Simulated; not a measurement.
# CO on Sr(110): the work function

The potential energy of an electron, averaged over planes parallel to the surface, for a clean slab of Sr(110) and one with CO on its upper face (PBE). Zero is each slab's Fermi level.

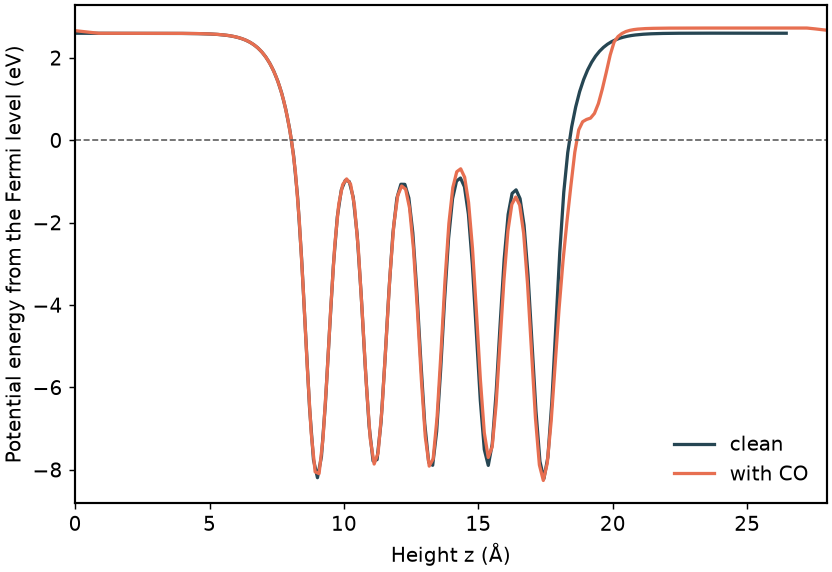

The layer holds 0.5 CO for each atom of the metal's top layer. CO raises the work function of the covered face from 2.60 to 2.73 eV; the bare lower face of the same slab stays at 2.60 eV. A rise means that the layer carries a dipole with its negative end outwards. The slopes at the cell's edges are the counter-step of the dipole correction.

Values given without a source come from calculations.

What the underlying runs cost (PBE, cutoff 420 eV), all on 8 threads of Arm Neoverse V2, shared host:

| run | formula | atoms | k-mesh | wall time |
| --- | --- | --- | --- | --- |
| relaxation of atoms | Sr | 5 | 5×7×1 | 11 s |
| relaxation of atoms and DOS | Sr10CO | 24 | 3×4×1 | 2.9 min |
